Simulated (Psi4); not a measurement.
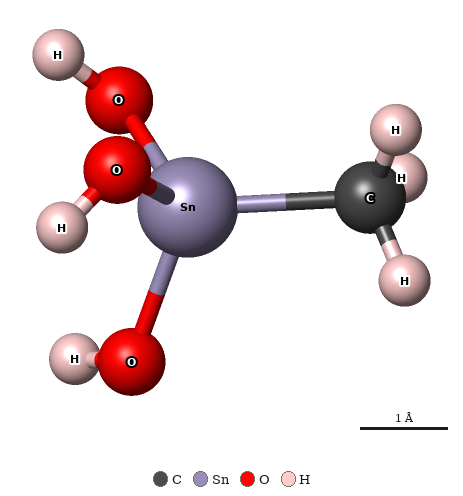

The structure as given in the input (ball-and-stick view, seen at a tilt). Sticks mark near contacts. Bond lengths as drawn: C–H 1.09 Å, C–Sn 2.11 Å, H–O 0.96 Å and O–Sn 1.96 Å.

**Geometry relaxation, with input and output: CH$_{6}$O$_{3}$Sn (part 1 of 3)**

System: CH$_{6}$O$_{3}$Sn.
Method: B3LYP/def2-SVPD, RKS (Psi4 1.11).

The run did not end well. The geometry comes from this level: PBE0-D4/def2-TZVP.

## Input (job.in)
```
memory 1600 mb

molecule {
  0 1
  C
  Sn 1 r2
  O 2 r3 1 a3
  O 2 r4 3 a4 1 d4
  O 2 r5 4 a5 3 d5
  H 1 r6 2 a6 4 d6
  H 1 r7 6 a7 2 d7
  H 1 r8 6 a8 7 d8
  H 3 r9 2 a9 4 d9
  H 4 r10 2 a10 3 d10
  H 5 r11 2 a11 4 d11

  r2 = 2.108701
  r3 = 1.959427
  a3 = 112.55584
  r4 = 1.95942
  a4 = 106.2045
  d4 = 123.62201
  r5 = 1.959434
  a5 = 106.1926
  d5 = -112.7706
  r6 = 1.089022
  a6 = 109.04931
  d6 = -32.86773
  r7 = 1.08903
  a7 = 109.89108
  d7 = -119.48331
  r8 = 1.089035
  a8 = 109.88951
  d8 = -121.04142
  r9 = 0.960904
  a9 = 111.82647
  d9 = -6.31833
  r10 = 0.960906
  a10 = 111.81589
  d10 = 106.52736
  r11 = 0.960908
  a11 = 111.82382
  d11 = 106.52137
  symmetry c1
}


e_tot, wfn = optimize('b3lyp/def2-SVPD', return_wfn=True)
```

Run as:
```bash
psi4 -i job.in -o job.out -n 1
```

## The program's output
```
Psi4 1.11 release

gradient() will perform analytic gradient computation.

   => Loading Basis Set <=

    Name: DEF2-SVPD
    Role: ORBITAL
    Keyword: BASIS

    !!!  WARNING: ECP capability is in beta. Please check occupations closely.  !!!

         ---------------------------------------------------------
                                   SCF
                              RKS Reference
                        1 Threads,   1525 MiB Core
         ---------------------------------------------------------

  ==> Geometry <==

    Molecular point group: c1
    Full point group: C1

    Geometry (in Angstrom), charge = 0, multiplicity = 1:

       Center              X                  Y                   Z               Mass
    ------------   -----------------  -----------------  -----------------  -----------------
         C           -0.000013839044     0.000028259357    -2.149681304548    12.000000000000
         SN          -0.000013839044     0.000028259357    -0.040980304548   119.902201630000
         O           -0.000013839044    -1.809514593584     0.710623867674    15.994914619570
         O           -1.566818108606     0.904645948322     0.711427798875    15.994914619570
         O            1.566877356160     0.904655274387     0.711272011118    15.994914619570
         H           -1.028110310884    -0.051461089930    -2.505118230012     1.007825032230
         H            0.469485920616     0.916102144664    -2.505159789463     1.007825032230
         H            0.558605936965    -0.864638874501    -2.505057055975     1.007825032230
         H           -0.683938077104    -1.919781185739     1.376525821767     1.007825032230
         H           -1.319838522646     1.552691788011     1.376542837508     1.007825032230
         H            2.004885614519     0.366775037852     1.376236522366     1.007825032230

  Running in c1 symmetry.

  Rotational constants: A =      0.09753  B =      0.08824  C =      0.08823 [cm^-1]
  Rotational constants: A =   2923.80005  B =   2645.44783  C =   2645.17993 [MHz]
  Nuclear repulsion =  302.222059264142786

  Charge       = 0
  Multiplicity = 1
  Electrons    = 58
  Nalpha       = 29
  Nbeta        = 29

  ==> Algorithm <==

  SCF Algorithm Type is DF.
  DIIS enabled.
  MOM disabled.
  Fractional occupation disabled.
  Guess Type is SAD.
  Energy threshold   = 1.00e-08
  Density threshold  = 1.00e-08
  Integral threshold = 1.00e-12

  ==> Primary Basis <==

  Basis Set: DEF2-SVPD
    Blend: DEF2-SVPD
    Number of shells: 71
    Number of basis functions: 169
    Number of Cartesian functions: 180
    Spherical Harmonics?: true
    Max angular momentum: 2

  Core potential: DEF2-SVPD
    Number of shells: 4
    Number of ECP primitives: 18
    Number of ECP core electrons: 28
    Max angular momentum: 3

  ==> DFT Potential <==

   => LibXC <=

    Version 7.1.2

   => Composite Functional: B3LYP <=

    B3LYP Hyb-GGA Exchange-Correlation Functional

    Deriv               =              1
    GGA                 =           TRUE
    Meta                =          FALSE

    Exchange Hybrid     =           TRUE
    MP2 Hybrid          =          FALSE

   => Exchange Functionals <=

    0.0800   Slater exchange
    0.7200         Becke 88

   => Exact (HF) Exchange <=

    0.2000               HF

   => Correlation Functionals <=

    0.1900   Vosko, Wilk & Nusair (VWN5_RPA)
    0.8100   Lee, Yang & Parr

   => LibXC Density Thresholds  <==

    XC_HYB_GGA_XC_B3LYP:  1.00E-15

   => Molecular Quadrature <=

    Radial Scheme          =       TREUTLER
    Pruning Scheme         =           NONE
    Nuclear Scheme         =       TREUTLER

    Blocking Scheme        =         OCTREE
    BS radius alpha        =              1
    Pruning alpha          =              1
    Radial Points          =             75
    Spherical Points       =            302
    Total Points           =         238288
    Total Blocks           =           1855
    Max Points             =            256
    Max Functions          =            167
    Weights Tolerance      =       1.00E-15

   => Loading Basis Set <=

    Name: (DEF2-SVPD AUX)
    Role: JKFIT
    Keyword: DF_BASIS_SCF

  ==> Integral Setup <==

  DFHelper Memory: AOs need 0.143 GiB; user supplied 0.209 GiB.
  SCF_SUBTYPE=INCORE selected. In-core MEM_DF algorithm will be used.
  Using in-core AOs.

  ==> MemDFJK: Density-Fitted J/K Matrices <==

    J tasked:                   Yes
    K tasked:                   Yes
    wK tasked:                   No
    Memory [MiB]:               214
    Algorithm:                 Core
    Schwarz Cutoff:           1E-12
    Mask sparsity (%):       1.0924
    Fitting Condition:        1E-10

   => Auxiliary Basis Set <=

  Basis Set: (DEF2-SVPD AUX)
    Blend: DEF2-UNIVERSAL-JKFIT
    Number of shells: 182
    Number of basis functions: 632
    Number of Cartesian functions: 797
    Spherical Harmonics?: true
    Max angular momentum: 5

  Cached 100.0% of DFT collocation blocks in 0.908 [GiB].

  Minimum eigenvalue in the overlap matrix is 4.0350294541E-04.
  Reciprocal condition number of the overlap matrix is 4.4884746715E-05.
    Using symmetric orthogonalization.

  ==> Pre-Iterations <==

  SCF Guess: Superposition of Atomic Densities via on-the-fly atomic UHF (no occupation information).

   -------------------------
    Irrep   Nso     Nmo
   -------------------------
     A        169     169
   -------------------------
    Total     169     169
   -------------------------

  ==> Iterations <==

                           Total Energy        Delta E     RMS |[F,P]|

   @DF-RKS iter SAD:  -479.74046672587349   -4.79740e+02   0.00000e+00
   @DF-RKS iter   1:  -482.92497331866662   -3.18451e+00   6.06329e-03 ADIIS/DIIS
   @DF-RKS iter   2:  -479.43453437751771    3.49044e+00   1.39426e-02 ADIIS/DIIS
   @DF-RKS iter   3:  -482.95973503066051   -3.52520e+00   5.23074e-03 ADIIS/DIIS
   @DF-RKS iter   4:  -483.37431251353036   -4.14577e-01   9.18116e-04 ADIIS/DIIS
   @DF-RKS iter   5:  -483.30578950640302    6.85230e-02   2.26718e-03 ADIIS/DIIS
   @DF-RKS iter   6:  -483.35952853902444   -5.37390e-02   1.32560e-03 ADIIS/DIIS
   @DF-RKS iter   7:  -483.35422502054490    5.30352e-03   1.45513e-03 ADIIS/DIIS
   @DF-RKS iter   8:  -483.37923587616353   -2.50109e-02   6.78843e-04 ADIIS/DIIS
   @DF-RKS iter   9:  -483.38561854737304   -6.38267e-03   2.03422e-04 ADIIS/DIIS
   @DF-RKS iter  10:  -483.38624732515387   -6.28778e-04   3.75235e-05 DIIS
   @DF-RKS iter  11:  -483.38627823628065   -3.09111e-05   1.26754e-05 DIIS
   @DF-RKS iter  12:  -483.38628396735362   -5.73107e-06   6.35495e-06 DIIS
   @DF-RKS iter  13:  -483.38628668151290   -2.71416e-06   6.66498e-06 DIIS
   @DF-RKS iter  14:  -483.38628758761160   -9.06099e-07   2.85494e-06 DIIS
   @DF-RKS iter  15:  -483.38628770151433   -1.13903e-07   9.42222e-07 DIIS
   @DF-RKS iter  16:  -483.38628771421509   -1.27008e-08   2.64945e-07 DIIS
   @DF-RKS iter  17:  -483.38628771504011   -8.25025e-10   1.26747e-07 DIIS
   @DF-RKS iter  18:  -483.38628771545160   -4.11490e-10   4.80967e-08 DIIS
   @DF-RKS iter  19:  -483.38628771540567    4.59295e-11   2.20201e-08 DIIS
   @DF-RKS iter  20:  -483.38628771544194   -3.62661e-11   1.04666e-08 DIIS
   @DF-RKS iter  21:  -483.38628771545893   -1.69962e-11   1.71311e-09 DIIS
  Energy and wave function converged.

  ==> Post-Iterations <==

   Electrons on quadrature grid:
      Ntotal   =   57.9998145127 ; deviation = -1.855e-04

    Orbital Energies [Eh]
    ---------------------

    Doubly Occupied:

       1A    -19.378041     2A    -19.372388     3A    -19.367439
       4A    -10.414362     5A     -5.336556     6A     -3.678997
       7A     -3.677627     8A     -3.677260     9A     -1.287645
      10A     -1.281859    11A     -1.281597    12A     -1.268259
      13A     -1.258809    14A     -1.258525    15A     -1.176428
      16A     -1.142730    17A     -1.142066    18A     -0.891175
      19A     -0.731513    20A     -0.674670    21A     -0.674482
      22A     -0.602546    23A     -0.601730    24A     -0.587909
      25A     -0.548078    26A     -0.536754    27A     -0.534449
      28A     -0.505219    29A     -0.504622

    Virtual:

      30A     -0.456314    31A     -0.423360    32A     -0.216194
      33A     -0.205957    34A     -0.126178    35A     -0.125341
      36A     -0.088003    37A     -0.074344    38A     -0.031464
      39A     -0.027349    40A     -0.020008    41A     -0.015922
      42A     -0.014360    43A      0.010911    44A      0.012709
      45A      0.017255    46A      0.050182    47A      0.065022
      48A      0.075523    49A      0.081819    50A      0.087753
      51A      0.093742    52A      0.102823    53A      0.115784
      54A      0.127965    55A      0.143042    56A      0.154520
      57A      0.164919    58A      0.169519    59A      0.186922
      60A      0.202666    61A      0.210809    62A      0.219052
      63A      0.224958    64A      0.230518    65A      0.241148
      66A      0.242643    67A      0.258254    68A      0.262551
      69A      0.266301    70A      0.281372    71A      0.287754
      72A      0.295185    73A      0.313655    74A      0.321418
      75A      0.326167    76A      0.339716    77A      0.340129
      78A      0.363540    79A      0.375891    80A      0.378887
      81A      0.386468    82A      0.397968    83A      0.404641
      84A      0.438230    85A      0.439890    86A      0.454463
      87A      0.464975    88A      0.465951    89A      0.494586
      90A      0.504884    91A      0.523084    92A      0.547859
      93A      0.549330    94A      0.577728    95A      0.585865
      96A      0.594873    97A      0.619527    98A      0.630332
      99A      0.643350   100A      0.668868   101A      0.692557
     102A      0.726887   103A      0.732075   104A      0.784184
     105A      0.789963   106A      0.794895   107A      0.824784
     108A      0.908242   109A      0.918992   110A      0.951616
     111A      0.955074   112A      0.961720   113A      0.999661
     114A      1.045907   115A      1.064189   116A      1.089971
     117A      1.117241   118A      1.176991   119A      1.262238
     120A      1.305324   121A      1.390003   122A      1.415600
     123A      1.434198   124A      1.439576   125A      1.490257
     126A      1.522356   127A      1.552330   128A      1.580251
     129A      1.619608   130A      1.663331   131A      1.677833
     132A      1.713016   133A      1.742745   134A      1.743030
     135A      1.751473   136A      1.822527   137A      1.844592
     138A      1.867666   139A      1.869031   140A      1.905258
     141A      2.054804   142A      2.122053   143A      2.147215
     144A      2.162855   145A      2.275253   146A      2.330910
     147A      2.332554   148A      2.603014   149A      2.660262
     150A      2.672397   151A      2.677050   152A      2.702406
     153A      2.712849   154A      2.726968   155A      2.837464
     156A      2.846575   157A      2.852398   158A      2.854605
     159A      2.855757   160A      2.861011   161A      2.891786
     162A      2.893518   163A      3.695497   164A      3.701368
     165A      3.706639   166A     16.192553   167A     16.198733
     168A     16.214337   169A     52.303422

    Final Occupation by Irrep:
              A
    DOCC [    29 ]
    NA   [    29 ]
    NB   [    29 ]

  @DF-RKS Final Energy:  -483.38628771545893

   => Energetics <=

    Nuclear Repulsion Energy =            302.2220592641427857
    One-Electron Energy =               -1334.8896121200741618
    Two-Electron Energy =                 590.6889834269985613
    DFT Exchange-Correlation Energy =     -41.4077182865262188
    Empirical Dispersion Energy =           0.0000000000000000
    VV10 Nonlocal Energy =                  0.0000000000000000
    Total Energy =                       -483.3862877154589341

Computation Completed

Properties will be evaluated at   0.000000,   0.000000,   0.000000 [a0]

Properties computed using the SCF density matrix

 Multipole Moments:

 ------------------------------------------------------------------------------------
     Multipole            Electronic (a.u.)      Nuclear  (a.u.)        Total (a.u.)
 ------------------------------------------------------------------------------------

 L = 1.  Multiply by 2.5417464519 to convert [e a0] to [Debye]
 Dipole X            :          0.4506856            0.0020151            0.4527007
 Dipole Y            :          2.2713935           -0.0023204            2.2690731
 Dipole Z            :         -2.7515017           -0.2250569           -2.9765586
 Magnitude           :                                                    3.7700838

 ------------------------------------------------------------------------------------

	total time  =         39 seconds =       0.65 minutes

         ------------------------------------------------------------
                                   SCF GRAD
         ------------------------------------------------------------

  ==> Geometry <==

    Molecular point group: c1
    Full point group: C1

    Geometry (in Angstrom), charge = 0, multiplicity = 1:

       Center              X                  Y                   Z               Mass
    ------------   -----------------  -----------------  -----------------  -----------------
         C           -0.000013839044     0.000028259357    -2.149681304548    12.000000000000
         SN          -0.000013839044     0.000028259357    -0.040980304548   119.902201630000
         O           -0.000013839044    -1.809514593584     0.710623867674    15.994914619570
         O           -1.566818108606     0.904645948322     0.711427798875    15.994914619570
         O            1.566877356160     0.904655274387     0.711272011118    15.994914619570
         H           -1.028110310884    -0.051461089930    -2.505118230012     1.007825032230
         H            0.469485920616     0.916102144664    -2.505159789463     1.007825032230
         H            0.558605936965    -0.864638874501    -2.505057055975     1.007825032230
         H           -0.683938077104    -1.919781185739     1.376525821767     1.007825032230
         H           -1.319838522646     1.552691788011     1.376542837508     1.007825032230
         H            2.004885614519     0.366775037852     1.376236522366     1.007825032230

  Nuclear repulsion =  302.222059264142729

  ==> Basis Set <==

  Basis Set: DEF2-SVPD
    Blend: DEF2-SVPD
    Number of shells: 71
    Number of basis functions: 169
    Number of Cartesian functions: 180
    Spherical Harmonics?: true
    Max angular momentum: 2
```

The Psi4 run behind this (11 atoms in its input) lasted 26 min of wall time on one thread of AMD EPYC 7R43 (Zen 3). The host was shared with other jobs, which can slow a run.
